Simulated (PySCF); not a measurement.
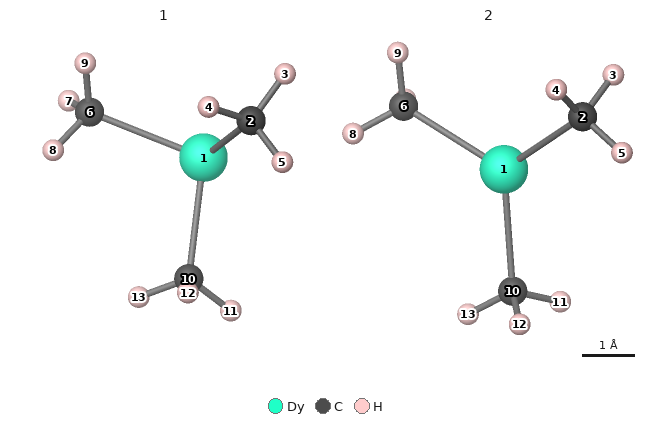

Two geometries of C3H9Dy, drawn at one scale. One is the start of a relaxation, the other its converged end. A ball-and-stick model, seen at a tilt.

Computed with PySCF, RKS PBE, Dy lcecp-1-SVP with ECP55, C def2-SVP, H def2-SVP; non-relativistic Hamiltonian with scalar-relativistic core potentials; density fitting. (symmetry kept (C3))

Which of the two is the end point?

Structure 1 is the relaxed one. The start is a saddle point found before, displaced along its imaginary mode. Dy1 moves most after the best rigid fit: 0.87 Å. By element the largest moves are Dy 0.87 Å, H 0.65 Å, C 0.24 Å. Near-neighbour distances that change, for instance: Dy1–C10 2.399 → 2.363 Å, C10–H11 1.127 → 1.117 Å, C10–H12 1.124 → 1.116 Å. Among the angles between lasting bonds that change: C2–Dy1–C6 119.6° → 104.8°, Dy1–C10–H11 109.8° → 114.6°, Dy1–C10–H12 114.1° → 109.8°. Over 23 geometry steps the energy falls by 0.194 eV. The largest force component goes from 0.24 to 0.021 eV/Å. Cost: 2.6 min on 2 threads of Arm Neoverse V1, with other jobs on the host, peak memory 2.3 GiB.
